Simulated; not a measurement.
# Bands of BiCl₃ monolayer along high-symmetry lines

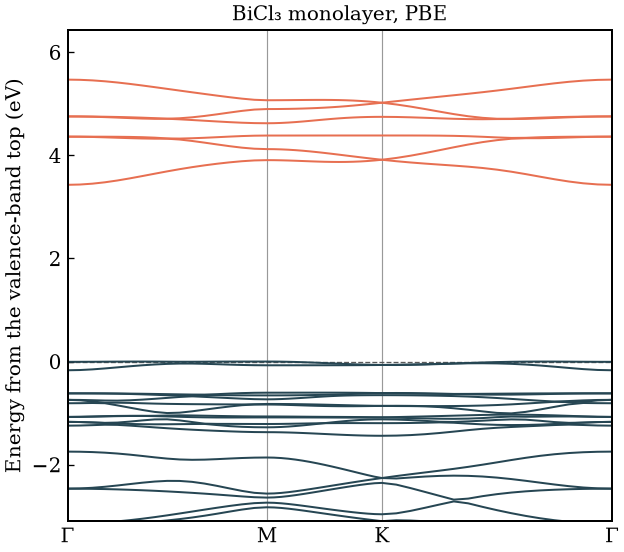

BiCl₃ monolayer, a = 6.973 Å in the plane. The bands below were computed with PBE (a plane-wave cutoff of 420 eV and 12 × 12 × 1 k-points). Zero is the top of the valence band.

On the lines shown, the highest filled state is at M, the lowest empty one at Γ. The gap is 3.43 eV, only 6 meV less than the smallest vertical one. The uppermost set of filled bands, two in number, spans 0.2 eV on these lines. A gap of 0.4 eV parts them from the next set. PBE as a rule gives too small a gap, so the measured one is probably larger. Spin–orbit coupling is left out.

| point | highest filled (eV) | lowest empty (eV) | difference (eV) |
| --- | --- | --- | --- |
| Γ | −0.01 | 3.43 | 3.43 |
| M | 0.00 | 3.91 | 3.91 |
| K | −0.07 | 3.92 | 3.98 |

Run time: 55 s on 2 threads of Intel Xeon Platinum 8375C at 2.90GHz (Ice Lake), shared host (SCF, bands and DOS, PBE-D3(BJ), BiCl3, 8 atoms, k-mesh 12×12×1, cutoff 420 eV).
